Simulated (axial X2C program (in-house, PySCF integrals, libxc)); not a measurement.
# Relativistic diatomic calculation for SiLi⁻

- system: SiLi⁻, single determinant with Ω = 1 (not the lowest found).
- method: PBE0, two-component X2C with atomic mean-field Coulomb and Gaunt terms, Si dyall-av3z, Li dyall-av3z (cores contracted) (axial X2C program (in-house, PySCF integrals, libxc))

Input file:
```
{"zs": [14, 3], "q": -1, "bas": ["dyall-av3z", "dyall-av3z"], "levels": ["PBE0", "HF", "TPSS"], "cc": true, "r0": 2.49, "thr": -2.0, "nmax": 90, "npts": 10, "nst": 2, "ntry": 6}
```

The line is the task of a batch: nuclear charges, charge, bases, the levels to run, a first guess of the distance and further settings. This report covers PBE0 with spin-orbit coupling. The log is that of the reference distance 2.546 Å.

The run was one of a batch that the task file lists, launched with:
```bash
python <driver script> task.json out
```

Output:
```
two-component X2C + atomic mean field  PBE0
basis functions 113  fitting functions 545  grid points 4363
iter        total energy     max residual
   1       -296.604803219     7.42e-01
   2       -297.345594993     2.49e-02
   3       -296.418005727     8.40e-02
   4       -297.363167908     1.77e-02
   5       -297.388781764     3.88e-03
   6       -297.389576269     4.23e-03
   7       -297.390554553     2.17e-03
   8       -297.391121874     3.05e-03
   9       -297.390203326     3.00e-03
  10       -297.389162477     2.33e-03
  11       -297.389375737     1.10e-03
  12       -297.389407112     2.58e-04
  13       -297.389407989     9.17e-05
  14       -297.389408469     1.03e-05
  15       -297.389408475     1.72e-06
  16       -297.389408475     6.75e-07
converged
one-electron -432.36665568  Coulomb 149.03076110  exact exchange -5.55931142  xc functional -17.18669297  nuclear repulsion 8.72955336  atomic mean-field constant -0.03706287
```

The points of the curve:

```tsv
R (Å)	E (hartree)	dipole (D; origin at the first atom, positive when the second is positive)	highest filled (eV)	lowest empty (eV)
2.215	−297.382742	−1.84	0.35	1.42
2.317	−297.386869	−2.06	0.29	1.41
2.393	−297.388562	−2.24	0.25	1.41
2.470	−297.389342	−2.46	0.22	1.41
2.546	−297.389408	−2.68	0.19	1.41
2.635	−297.388798	−2.97	0.16	1.41
2.724	−297.387647	−3.27	0.13	1.41
2.839	−297.385617	−3.69	0.10	1.40
2.979	−297.382638	−4.22	0.08	1.40
```

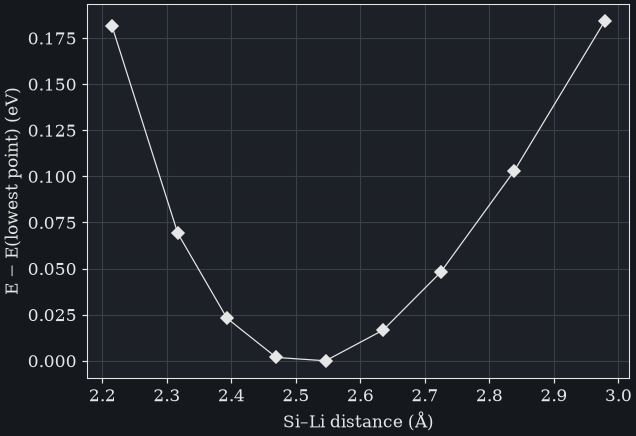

**Figure 1.** Energy at 9 bond lengths, for one set of occupations held fixed; the line joins the points. A polynomial of degree 6 through 9 points gives rₑ = 2.515 Å, ωₑ = 371.1 cm⁻¹, ωₑxₑ = 3.7 cm⁻¹ and Bₑ = 0.4751 cm⁻¹. The minimum lies 1.00 eV below Si⁻ + Li, each computed as one determinant at the same level.

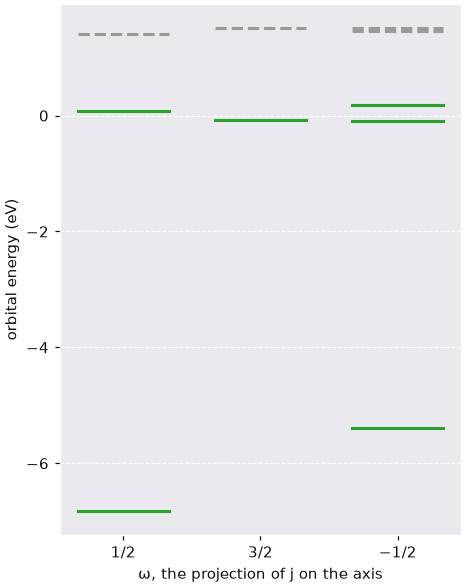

**Figure 2.** Orbital energies near the frontier at 2.55 Å, filled (solid) and empty (dashed). The highest filled spinor (−1/2; 69 % Si p, 23 % Li s) lies at 0.19 eV, the lowest empty one (1/2; 76 % Li p, 19 % Li s) at 1.41 eV. A filled level above zero is held only by the finite basis .

Results in brief:

- outcome: converged; a filled level lies above zero
- bond length rₑ: 2.515 Å
- ωₑ: 371.1 cm⁻¹
- energy at the minimum: −297.38946 hartree
- depth below the fragments: 1.00 eV
- hardware: 1 thread of Intel Xeon (Granite Rapids), 128 GiB of memory available, shared host
- wall time: 3.1 s

Remarks:

The highest filled level (PBE0, up to 0.35 eV) lies above zero. That is common for anions, where the functional's self-interaction leaves the outer electrons unbound; only the finite basis holds them, so such levels depend on it. Limits: 9 of the 10 points asked for were kept.
